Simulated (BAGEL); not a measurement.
**ROHF/6-31G(d) (density fitting with qzvpp-jkfit, spherical functions) run of C2H3O (vinyloxy radical)**

What is the vertical doublet–quartet gap of C2H3O (vinyloxy radical) at ROHF/6-31G* (density fitting with qzvpp-jkfit, spherical functions)? 

Program for the calculation: BAGEL 1.2.2.

## (1) The system as given

The species is C2H3O (6 atoms), meant as a doublet with charge 0. As SMILES, `C=C[O]`. The shape is that of a PBE0-D4/def2-TZVP optimisation.

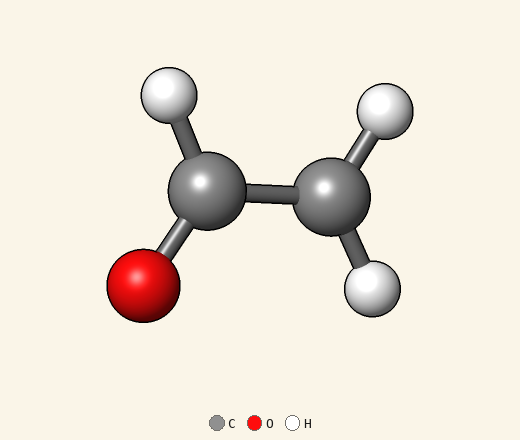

Viewed from a chosen angle; carbon grey, oxygen red, hydrogen white.

## (2) A single-point energy at ROHF/6-31G(d) (density fitting with qzvpp-jkfit, spherical functions)

Contents of calc.json:

```json
{ "bagel": [

{
  "title": "molecule",
  "basis": "6-31gs.json",
  "df_basis": "qzvpp-jkfit",
  "angstrom": true,
  "geometry": [
    { "atom": "C", "xyz": [   -0.535600,    0.055800,   -0.481000 ] },
    { "atom": "C", "xyz": [    0.531200,   -0.055700,    0.450000 ] },
    { "atom": "O", "xyz": [    0.984900,   -1.132800,    0.821000 ] },
    { "atom": "H", "xyz": [   -0.977900,   -0.844800,   -0.889800 ] },
    { "atom": "H", "xyz": [   -0.912600,    1.024000,   -0.787600 ] },
    { "atom": "H", "xyz": [    0.952100,    0.889600,    0.841100 ] }
  ]
},
{ "title": "rohf", "nopen": 1 },
{ "title": "print", "file": "orbitals.molden", "orbitals": true }

]}
```

The basis set 6-31G* is read from a file made from the Basis Set Exchange's data (not shown).

Command:

```bash
$ BAGEL_NUM_THREADS=1 BAGEL calc.json > calc.out
```

The log of the run:

```text
* using 1 threads per process

  ===============================================================
  ===============================================================

  *** Geometry ***

  { "atom" : "C", "xyz" : [     -1.012137,      0.105447,     -0.908958 ] },
  { "atom" : "C", "xyz" : [      1.003823,     -0.105258,      0.850377 ] },
  { "atom" : "O", "xyz" : [      1.861191,     -2.140682,      1.551465 ] },
  { "atom" : "H", "xyz" : [     -1.847963,     -1.596441,     -1.681478 ] },
  { "atom" : "H", "xyz" : [     -1.724564,      1.935080,     -1.488348 ] },
  { "atom" : "H", "xyz" : [      1.799208,      1.681100,      1.589449 ] },

  Number of auxiliary basis functions:      281

  Since a DF basis is specified, we compute 2- and 3-index integrals:
    o Being stored without compression. Storage requirement is 0.005 GB

  Number of basis functions:       48
  Number of electrons      :       23

    * METHOD: MOLECULE                             0.05

  *** Open-shell HF ***

  === Nuclear Repulsion ===
    63.8185651265

      * DIIS with orbital gradients will be used.

  === ROHF iteration (6-31gs.json) ===
      0       -152.09728284          0.06019716           0.01
      1       -152.17205970          0.05193875           0.02
      2       -152.21077569          0.04133427           0.02
      3       -152.28278275          0.00232203           0.02
      4       -152.28343824          0.00102706           0.02
      5       -152.28374184          0.00055466           0.02
      6       -152.28386564          0.00020357           0.01
      7       -152.28393426          0.00007088           0.01
      8       -152.28395958          0.00003148           0.01
      9       -152.28396016          0.00001096           0.01
     10       -152.28396382          0.00000321           0.01
     11       -152.28396416          0.00000151           0.01
     12       -152.28396419          0.00000046           0.02
     13       -152.28396421          0.00000014           0.02
     14       -152.28396424          0.00000005           0.02
     15       -152.28396425          0.00000001           0.01
     16       -152.28396425          0.00000001           0.01
    * SCF iteration converged.

    * S^2 (ROHF) is 0.7500

    * Permanent dipole moment:
           (    0.663808,    -1.013041,     0.556452) a.u.

    * METHOD: ROHF                                 0.30

    * METHOD: PRINT                                0.00

  ===============================================================
```

It took 0.48 s on 1 thread of Arm Neoverse V2, shared host.

## (3) The quartet, same level

Contents of hf.json:

```json
{ "bagel": [

{
  "title": "molecule",
  "basis": "6-31gs.json",
  "df_basis": "qzvpp-jkfit",
  "angstrom": true,
  "geometry": [
    { "atom": "C", "xyz": [   -0.535600,    0.055800,   -0.481000 ] },
    { "atom": "C", "xyz": [    0.531200,   -0.055700,    0.450000 ] },
    { "atom": "O", "xyz": [    0.984900,   -1.132800,    0.821000 ] },
    { "atom": "H", "xyz": [   -0.977900,   -0.844800,   -0.889800 ] },
    { "atom": "H", "xyz": [   -0.912600,    1.024000,   -0.787600 ] },
    { "atom": "H", "xyz": [    0.952100,    0.889600,    0.841100 ] }
  ]
},
{ "title": "rohf", "nopen": 3 },
{ "title": "print", "file": "orbitals.molden", "orbitals": true }

]}
```

The basis set 6-31G* is read from a file made from the Basis Set Exchange's data (not shown).

Command:

```bash
$ BAGEL_NUM_THREADS=1 BAGEL hf.json > hf.out
```

The log of the run:

```text
* using 1 threads per process

  ===============================================================
  ===============================================================

  *** Geometry ***

  { "atom" : "C", "xyz" : [     -1.012137,      0.105447,     -0.908958 ] },
  { "atom" : "C", "xyz" : [      1.003823,     -0.105258,      0.850377 ] },
  { "atom" : "O", "xyz" : [      1.861191,     -2.140682,      1.551465 ] },
  { "atom" : "H", "xyz" : [     -1.847963,     -1.596441,     -1.681478 ] },
  { "atom" : "H", "xyz" : [     -1.724564,      1.935080,     -1.488348 ] },
  { "atom" : "H", "xyz" : [      1.799208,      1.681100,      1.589449 ] },

  Number of auxiliary basis functions:      281

  Since a DF basis is specified, we compute 2- and 3-index integrals:
    o Being stored without compression. Storage requirement is 0.005 GB

  Number of basis functions:       48
  Number of electrons      :       23

    * METHOD: MOLECULE                             0.05

  *** Open-shell HF ***

  === Nuclear Repulsion ===
    63.8185651265

      * DIIS with orbital gradients will be used.

  === ROHF iteration (6-31gs.json) ===
      0       -151.93424185          0.04935944           0.01
      1       -152.02216997          0.04224249           0.01
      2       -152.06804032          0.03086011           0.01
      3       -152.11965677          0.00676024           0.01
      4       -152.13085507          0.00309965           0.01
      5       -152.13377818          0.00118774           0.01
      6       -152.13450305          0.00033504           0.01
      7       -152.13453085          0.00016259           0.01
      8       -152.13455738          0.00006423           0.01
      9       -152.13457414          0.00003430           0.01
     10       -152.13457627          0.00001982           0.01
     11       -152.13457592          0.00001124           0.01
     12       -152.13457588          0.00000433           0.01
     13       -152.13457578          0.00000138           0.01
     14       -152.13457576          0.00000048           0.01
     15       -152.13457580          0.00000021           0.01
     16       -152.13457581          0.00000011           0.01
     17       -152.13457582          0.00000007           0.01
     18       -152.13457582          0.00000004           0.01
     19       -152.13457582          0.00000002           0.01
     20       -152.13457582          0.00000001           0.01
    * SCF iteration converged.

    * S^2 (ROHF) is 3.7500

    * Permanent dipole moment:
           (    0.206781,    -0.445946,     0.170261) a.u.

    * METHOD: ROHF                                 0.32

    * METHOD: PRINT                                0.00

  ===============================================================
```

Run time: 0.5 s. Hardware: 1 thread of Arm Neoverse V2, shared host.

## (4) Results

At ROHF/6-31G* (density fitting with qzvpp-jkfit, spherical functions):

| quantity | value |
| --- | --- |
| doublet: total energy | -152.28396 Eh |
| doublet: dipole moment | 3.39 D |
| doublet: ⟨S²⟩ | 0.750 |
| quartet: total energy | -152.13458 Eh |
| quartet: dipole moment | 1.32 D |
| quartet: ⟨S²⟩ | 3.750 |
| vertical energy of the quartet above the doublet | 4.065 eV |

In words: At this shape the quartet lies 4.07 eV (392 kJ/mol) above the doublet.
